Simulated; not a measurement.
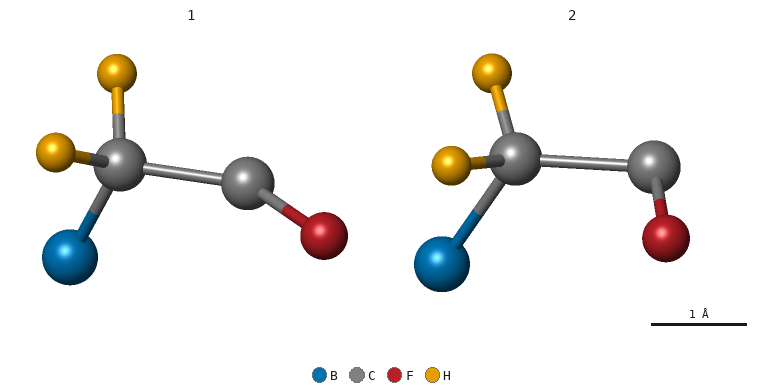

Two geometries of C2H2BF, drawn at one scale. One is the start of a relaxation, the other its converged end. Style: ball-and-stick. Shown at a tilt.

Computed with an electronic-structure code, RKS PBE-D4/def2-SVP. Set-up: force threshold 0.03 eV/Å; at most 250 steps.

Which of the two is the end point?

Answer. Structure 2 is the relaxed one. After 6 geometry steps the energy has fallen by 58.0 kcal/mol. The largest force component goes from 6.2 to 0.011 eV/Å. The F atom moves most after the best rigid fit: 0.41 Å. By element the largest moves are F 0.41 Å, C 0.33 Å, H 0.22 Å, B 0.13 Å. Some distances before and after: B–C 1.383 → 1.577 Å, C–F 1.411 → 1.332 Å, C–C 1.421 → 1.488 Å, C–H 1.100 → 1.124 Å. Bond angles that change, for instance: C–C–F 143.7° → 106.9°, B–C–H 108.2° → 94.1°, B–C–H 107.4° → 100.2°. Cost: 16 s on 2 threads of Intel Xeon Platinum 8259CL @ 2.50GHz (shared host).
